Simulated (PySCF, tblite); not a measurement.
# C2H10SeSi3: geometry, infrared bands and NMR shifts

Aim: predict the infrared bands and NMR shifts of C2H10SeSi3 (`[SiH3][C@@H]1C[Se][SiH2][SiH2]1`).

The runs use tblite 0.8.0 and PySCF 2.14.0, with density-fitted response routines of our own; the level of theory stands in each step. All values are computed, except where a source is named. Atoms count from 0, in the outputs and in this text.

## Step 1: Starting geometry

16 atoms, charge 0, multiplicity 1; geometry from: force field or distance geometry start.

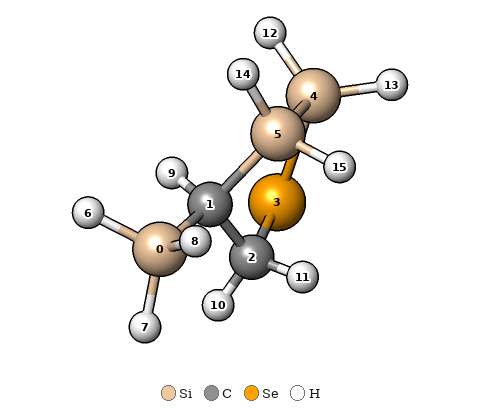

As it starts; silicon light orange, carbon grey, selenium orange, hydrogen white, atoms numbered.

## Step 2: Relaxing the molecule with GFN2-xTB

The job: settings as JSON, then the geometry in Å.

```
{"job": {"kind": "relax", "xc": "GFN2-xTB", "basis": "xTB"}, "charge": 0, "multiplicity": 1}
Si     2.142900    -0.827800    -0.332500
C      0.388600    -0.230200    -0.434100
C      0.264300     1.213100    -0.849400
Se    -1.626800     1.469300    -1.354100
Si    -2.533800     0.314700     0.439300
Si    -0.541500    -0.403900     1.199200
H      2.164600    -2.191300    -0.895800
H      3.030000    -0.001900    -1.184500
H      2.660000    -0.936700     1.035500
H     -0.203200    -0.845300    -1.151100
H      0.906000     1.444200    -1.720400
H      0.534000     1.906400    -0.021600
H     -3.346300    -0.811600     0.007100
H     -3.191100     1.202300     1.373000
H     -0.642900    -1.785600     1.632700
H     -0.012200     0.493200     2.245200
```

Command:

```bash
$ OMP_NUM_THREADS=1 python probes_run.py task.json out
```

One launch serves the whole session: the jobs run in the order shown.

The program printed:

```text
step      E/eV     max force
  0    -482.50436    1.543
  1    -482.57259    0.738
  2    -482.63964    0.621
  3    -482.68151    0.526
  4    -482.73005    0.598
  5    -482.75761    0.388
  6    -482.78103    0.362
  7    -482.80123    0.370
  8    -482.81954    0.427
  9    -482.83430    0.359
 10    -482.84409    0.212
 11    -482.85057    0.189
 12    -482.85674    0.218
 13    -482.86212    0.163
 14    -482.86578    0.154
 15    -482.86823    0.126
 16    -482.86994    0.091
 17    -482.87111    0.090
 18    -482.87219    0.099
 19    -482.87366    0.116
 20    -482.87607    0.183
 21    -482.87968    0.231
 22    -482.88382    0.208
 23    -482.88740    0.150
 24    -482.89020    0.138
 25    -482.89285    0.160
 26    -482.89563    0.136
 27    -482.89787    0.128
 28    -482.89938    0.121
 29    -482.90082    0.102
 30    -482.90265    0.117
 31    -482.90464    0.113
 32    -482.90620    0.093
 33    -482.90722    0.072
 34    -482.90806    0.094
 35    -482.90907    0.090
 36    -482.91026    0.098
 37    -482.91142    0.089
 38    -482.91244    0.069
 39    -482.91339    0.075
 40    -482.91433    0.071
 41    -482.91533    0.095
 42    -482.91652    0.097
 43    -482.91817    0.105
 44    -482.92057    0.141
 45    -482.92367    0.134
 46    -482.92684    0.135
 47    -482.92953    0.114
 48    -482.93192    0.122
 49    -482.93469    0.122
 50    -482.93824    0.153
 51    -482.94237    0.226
 52    -482.93380    0.400
 53    -482.94728    0.178
 54    -482.94920    0.131
 55    -482.95261    0.128
 56    -482.95398    0.084
 57    -482.95530    0.088
 58    -482.95766    0.093
 59    -482.95914    0.090
 60    -482.96040    0.087
 61    -482.96151    0.076
 62    -482.96246    0.070
 63    -482.96307    0.061
 64    -482.96373    0.063
 65    -482.96444    0.056
 66    -482.96526    0.065
 67    -482.96611    0.070
 68    -482.96676    0.053
 69    -482.96714    0.048
 70    -482.96742    0.042
 71    -482.96766    0.047
 72    -482.96798    0.047
 73    -482.96846    0.055
 74    -482.96906    0.066
 75    -482.96966    0.056
 76    -482.97017    0.056
 77    -482.97061    0.054
 78    -482.97096    0.055
 79    -482.97120    0.038
 80    -482.97131    0.022
 81    -482.97140    0.021
 82    -482.97150    0.038
 83    -482.97168    0.049
 84    -482.97189    0.044
 85    -482.97207    0.031
 86    -482.97218    0.019
 87    -482.97225    0.022
 88    -482.97232    0.022
 89    -482.97240    0.020
 90    -482.97249    0.023
 91    -482.97258    0.025
 92    -482.97265    0.022
 93    -482.97270    0.016
 94    -482.97275    0.017
 95    -482.97281    0.019
 96    -482.97287    0.025
 97    -482.97293    0.024
 98    -482.97298    0.016
 99    -482.97302    0.014
100    -482.97306    0.016
101    -482.97310    0.016
102    -482.97314    0.015
103    -482.97318    0.012
104    -482.97321    0.012
105    -482.97324    0.014
106    -482.97327    0.017
107    -482.97333    0.020
108    -482.97341    0.023
109    -482.97352    0.024
110    -482.97362    0.019
111    -482.97367    0.014
112    -482.97371    0.013
113    -482.97374    0.014
114    -482.97379    0.017
115    -482.97387    0.020
116    -482.97397    0.022
117    -482.97406    0.021
118    -482.97412    0.016
119    -482.97415    0.013
120    -482.97418    0.011
121    -482.97421    0.014
122    -482.97425    0.021
123    -482.97430    0.026
124    -482.97433    0.021
125    -482.97436    0.010
```

Step by step: (not every step is listed)

```csv
step,energy from step 0 (eV),largest force (eV/Å)
0,0.0000,1.5435
1,-0.0682,0.7384
2,-0.1353,0.6211
3,-0.1771,0.5260
4,-0.2257,0.5983
5,-0.2532,0.3879
6,-0.2767,0.3618
7,-0.2969,0.3696
8,-0.3152,0.4274
19,-0.3693,0.1159
30,-0.3983,0.1172
41,-0.4110,0.0954
52,-0.4294,0.3999
63,-0.4587,0.0608
74,-0.4647,0.0656
85,-0.4677,0.0312
96,-0.4685,0.0248
107,-0.4690,0.0200
118,-0.4698,0.0159
120,-0.4698,0.0112
121,-0.4699,0.0136
122,-0.4699,0.0206
123,-0.4699,0.0261
124,-0.4700,0.0213
125,-0.4700,0.0102
```

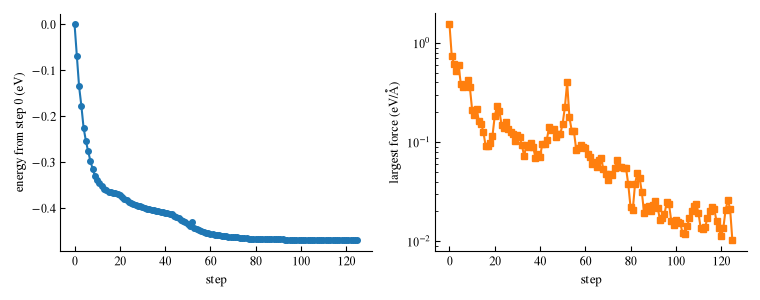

Energy and force, step by step.

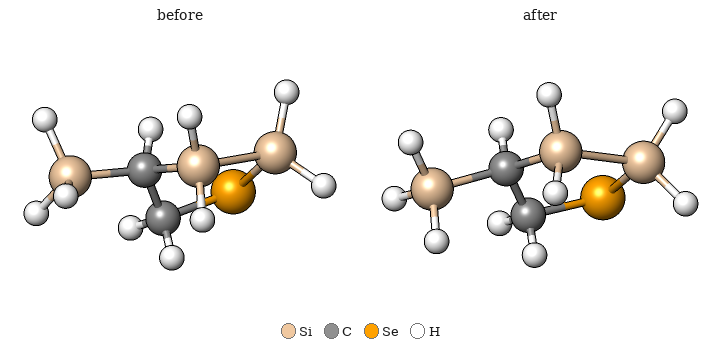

The geometry before (left) and after (right).

Distances of close pairs at the start and the end, largest changes first:

```csv
bond,before (Å),after (Å),change (Å)
Si4–Si5,2.250,2.322,+0.072
Si0–C1,1.856,1.910,+0.054
Se3–Si4,2.318,2.289,-0.028
C1–Si5,1.888,1.915,+0.027
C2–Se3,1.974,2.001,+0.027
C2–H11,1.113,1.092,-0.021
Si4–H13,1.446,1.466,+0.019
C1–H9,1.115,1.097,-0.018
```

The final coordinates are the input of the step that follows.

## Step 3: Harmonic vibrations with GFN2-xTB

The job: settings as JSON, then the geometry in Å.

```
{"job": {"kind": "ir", "xc": "GFN2-xTB", "basis": "xTB"}, "charge": 0, "multiplicity": 1}
Si     2.284121    -0.663771    -0.257677
C      0.412408    -0.343511    -0.461106
C      0.194604     1.098439    -0.872062
Se    -1.708678     1.566047    -1.277192
Si    -2.551226     0.471289     0.548491
Si    -0.658202    -0.769265     1.068481
H      2.475943    -2.072542     0.080594
H      2.969724    -0.345951    -1.511818
H      2.799453     0.195511     0.808441
H      0.066599    -0.983942    -1.281528
H      0.726704     1.348616    -1.791998
H      0.514772     1.792680    -0.091735
H     -3.745015    -0.227925     0.075395
H     -2.989984     1.477476     1.519541
H     -0.822081    -2.221630     1.146833
H      0.023259    -0.312580     2.285928
```

The program printed:

```text
mode    cm-1     km/mol
  1      52.0      0.49
  2     106.4      2.08
  3     119.7      0.53
  4     157.0      0.48
  5     194.2      2.37
  6     239.1      1.42
  7     286.0      2.48
  8     341.9     27.23
  9     356.4     28.56
 10     442.6      3.12
 11     452.8      4.65
 12     507.3     27.37
 13     514.7     21.38
 14     527.9      2.73
 15     544.4     61.18
 16     570.5    217.57
 17     581.8    300.88
 18     641.6    209.07
 19     664.0     71.49
 20     764.8     56.41
 21     776.7    160.95
 22     785.8    692.48
 23     789.5    151.48
 24     801.4    121.66
 25     805.6    159.26
 26     875.3     48.80
 27    1046.9     73.10
 28    1086.1     13.63
 29    1113.0     46.22
 30    1208.2     57.57
 31    1268.7     22.13
 32    1455.5      1.31
 33    2203.5     79.79
 34    2220.4    290.40
 35    2244.1    168.50
 36    2254.5    264.90
 37    2260.7    334.01
 38    2270.6    318.86
 39    2283.3    395.36
 40    2900.6     25.37
 41    2940.2     28.22
 42    2959.7     15.17
```

The strongest bands and the atoms that carry them (share of the mass-weighted mode):

```csv
cm⁻¹,km/mol,atoms
570,217.6,"C2 39 %, H6 12 %, H13 11 %"
582,300.9,"H15 22 %, H12 16 %, H13 16 %, C2 16 %"
786,692.5,"H6 25 %, H7 25 %, H8 17 %, H12 11 %"
2220,290.4,"H13 80 %, H15 11 %"
2254,264.9,H12 86 %
2261,334.0,H7 91 %
2271,318.9,H8 89 %
2283,395.4,H6 93 %
```

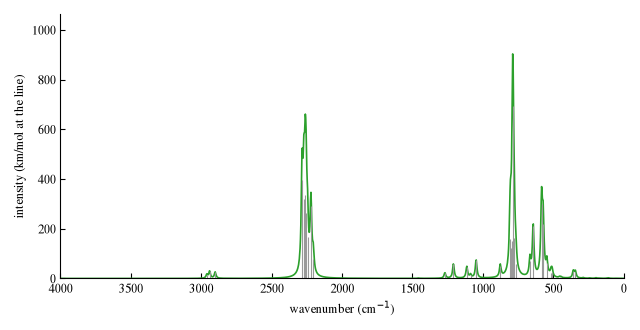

The infrared spectrum from these modes, unscaled. Lines are broadened to a width of 14 cm⁻¹ (Lorentzian).

## Step 4: NMR shieldings: PBE0/pcSseg-1

The job, as its differences from that of step 3:

```diff
@@ -1,2 +1,2 @@
-{"job": {"kind": "ir", "xc": "GFN2-xTB", "basis": "xTB"}, "charge": 0, "multiplicity": 1}
+{"job": {"kind": "nmr", "xc": "PBE0", "basis": "pcSseg-1"}, "charge": 0, "multiplicity": 1}
 Si     2.284121    -0.663771    -0.257677
```

Method: GIAO PBE0/pcSseg-1 NMR shielding, non-relativistic, gas phase.

The program printed:

```text
coarse grid: 61648 points
cycle   1  E = -3351.1997864582  dE = -7.111e-01  |g| = 7.011e-01  |ddm| = 3.823e+00
cycle   2  E = -3351.1963047690  dE =  3.482e-03  |g| = 4.619e-01  |ddm| = 6.972e-01
cycle   3  E = -3351.2238065417  dE = -2.750e-02  |g| = 1.843e-01  |ddm| = 5.502e-01
cycle   4  E = -3351.2328598043  dE = -9.053e-03  |g| = 3.930e-02  |ddm| = 2.237e-01
cycle   5  E = -3351.2332140124  dE = -3.542e-04  |g| = 1.169e-02  |ddm| = 5.126e-02
cycle   6  E = -3351.2332497645  dE = -3.575e-05  |g| = 1.977e-03  |ddm| = 1.317e-02
cycle   7  E = -3351.2332504514  dE = -6.869e-07  |g| = 4.543e-04  |ddm| = 2.543e-03
final grid: 124992 points
cycle   8  E = -3351.2332398519  dE = -5.731e-08  |g| = 5.080e-04  |ddm| = 2.475e-03
cycle   9  E = -3351.2332398168  dE =  3.512e-08  |g| = 6.332e-04  |ddm| = 1.399e-03
cycle  10  E = -3351.2332399218  dE = -1.050e-07  |g| = 6.993e-05  |ddm| = 7.281e-04
cycle  11  E = -3351.2332399232  dE = -1.361e-09  |g| = 1.184e-05  |ddm| = 8.915e-05
cycle  12  E = -3351.2332399232  dE = -2.819e-11  |g| = 5.299e-06  |ddm| = 1.973e-05
converged SCF energy = -3351.2332399232

GIAO shielding tensors (ppm)
atom      isotropic    diamagn.    paramagn.     s11        s22        s33       span
  0 Si     417.917     879.788    -461.872    376.848    406.352    470.551     93.703
  1 C      171.875     256.697     -84.822    153.381    164.927    197.316     43.935
  2 C      146.960     248.389    -101.429     99.049    168.064    173.767     74.717
  3 Se    1822.966    3000.844   -1177.878   1300.758   1615.534   2552.605   1251.848
  4 Si     409.229     879.179    -469.950    367.591    388.913    471.182    103.590
  5 Si     398.796     880.934    -482.139    321.106    396.769    478.512    157.405
  6 H       27.485      28.875      -1.390     23.214     25.620     33.622     10.408
  7 H       27.592      28.992      -1.400     23.453     25.716     33.606     10.152
  8 H       27.904      29.173      -1.269     24.338     26.196     33.178      8.840
  9 H       31.205      33.036      -1.831     26.667     29.328     37.621     10.955
 10 H       28.649      31.104      -2.455     20.004     29.235     36.708     16.704
 11 H       29.024      31.786      -2.762     21.261     29.365     36.447     15.186
 12 H       27.096      28.069      -0.973     22.492     24.380     34.417     11.925
 13 H       27.089      27.921      -0.833     22.170     24.281     34.815     12.645
 14 H       27.463      29.468      -2.005     23.283     25.141     33.964     10.681
 15 H       27.806      29.650      -1.844     23.568     25.969     33.882     10.313
```

Wall time 39 s (1 thread of Arm Neoverse V2, shared host); peak memory 1 GiB.

Shifts follow as δ = σ(reference) − σ, with reference shieldings (ppm) from runs at the same level and on the same kind of geometry: 1H TMS 31.72, 13C TMS 186.9, 29Si TMS 349.2, 77Se Me2Se 1758. The references are single molecules in the gas phase. Atoms listed in one row are averaged.

```csv
atoms,environment,σ (ppm),δ (ppm)
C2,sp3 CH2 bonded to Se,147.0,40.0
C1,sp3 CH bonded to 2 Si,171.9,15.1
H13,"hydrogen on a silicon bonded to Se, Si, in a 5-membered ring",27.09,4.63
H12,"hydrogen on a silicon bonded to Se, Si, in a 5-membered ring",27.10,4.62
H14,"hydrogen on a silicon bonded to C, Si, in a 5-membered ring",27.46,4.25
"H6, H7, H8",hydrogen on a silicon bonded to C,27.66,4.06
H15,"hydrogen on a silicon bonded to C, Si, in a 5-membered ring",27.81,3.91
H10,hydrogen on an sp3 CH2 bonded to Se,28.65,3.07
H11,hydrogen on an sp3 CH2 bonded to Se,29.02,2.69
H9,hydrogen on an sp3 CH bonded to 2 Si,31.21,0.51
Si5,"silicon bonded to C, Si, 2 H, in a 5-membered ring",398.8,-49.6
Si4,"silicon bonded to Se, Si, 2 H, in a 5-membered ring",409.2,-60.1
Si0,"silicon bonded to C, 3 H",417.9,-68.8
Se3,"selenium bonded to C, Si, in a 5-membered ring",1823,-65
```

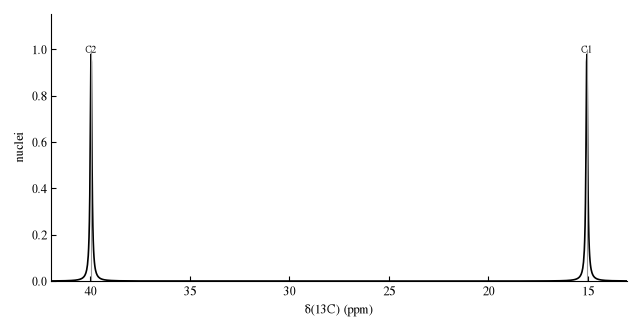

13C lines at the computed shifts, without couplings. Lines are broadened to a width of 0.10 ppm (Lorentzian).

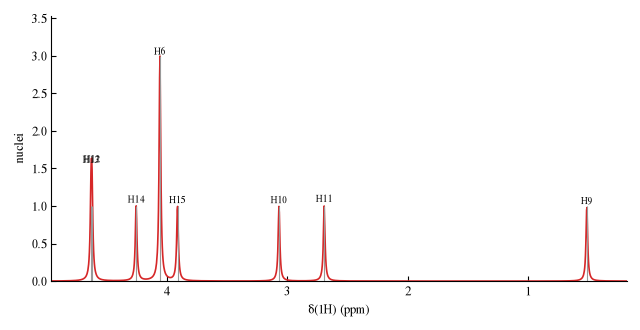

1H lines at the computed shifts, without couplings. Lines are broadened to a width of 0.02 ppm (Lorentzian).

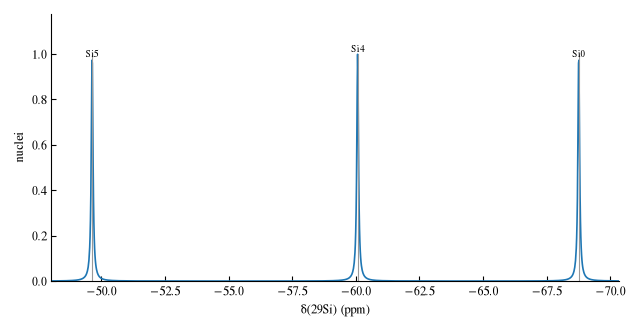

29Si lines at the computed shifts, without couplings. Lines are broadened to a width of 0.08 ppm (Lorentzian).

The run also stored atomic charges by several schemes (e):

```csv
atoms,Mulliken,IAO,Hirshfeld,ESP fit
Si0,0.52,0.60,0.31,0.34
C1,-0.78,-0.63,-0.20,-0.15
C2,-0.27,-0.34,-0.08,-0.59
Se3,-0.33,-0.13,-0.07,-0.20
Si4,0.35,0.32,0.19,0.30
Si5,0.35,0.45,0.24,0.14
```

Mulliken charges:

Si0 0.52; C1 -0.78; C2 -0.27; Se3 -0.33; Si4 0.35; Si5 0.35; H6 -0.07; H7 -0.07; H8 -0.07; H9 0.19; H10 0.17; H11 0.17; H12 -0.04; H13 -0.04; H14 -0.03; H15 -0.03

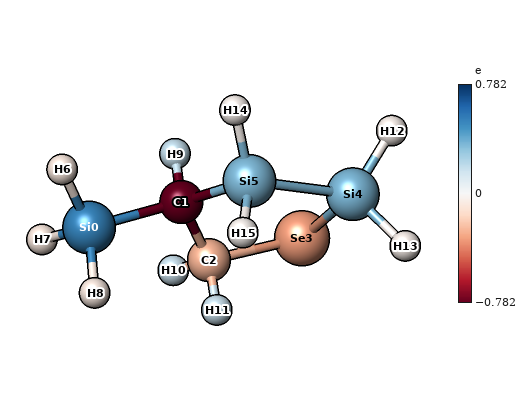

Mulliken charges, as colours on the atoms.

Mayer bond orders: Si0–C1 0.86, C1–C2 1.00, C2–Se3 1.00, Se3–Si4 0.96, Si4–Si5 0.90, Si5–C1 0.87.

Ring of atoms C1, C2, Se3, Si4, Si5: NICS(0) -6.4, NICS(1) -4.4, NICS(1)zz -1.6 ppm (means of both faces).

## Step 5: Outcome

```
                                                              quantity                                               value
                             strongest single infrared mode (GFN2-xTB)                                786 cm⁻¹, 692 km/mol
                                          zero-point energy (GFN2-xTB)                                       63.8 kcal/mol
                                13C shifts against TMS (PBE0/pcSseg-1)                                      40.0, 15.1 ppm
1H shifts against TMS (PBE0/pcSseg-1, means over atoms taken as alike)  4.63, 4.62, 4.25, 4.06, 3.91, 3.07, 2.69, 0.51 ppm
                               29Si shifts against TMS (PBE0/pcSseg-1)                             -49.6, -60.1, -68.8 ppm
                             77Se shifts against Me2Se (PBE0/pcSseg-1)                                             -65 ppm
```

**Reading.** Relaxing lowered the energy by 0.470 eV in 125 steps; the close pair that moved most is Si4–Si5, from 2.250 to 2.322 Å. All 42 modes are real, so the xTB geometry is a minimum. Unscaled tight-binding wavenumbers are off by several per cent, some by more. Its intensities can rank the bands wrongly. At PBE0/pcSseg-1: The largest span, 1252 ppm, is at Se3, where the paramagnetic term is -1178 ppm. Spin-orbit coupling is left out, which matters for shieldings and couplings at and beside the heavy atoms.
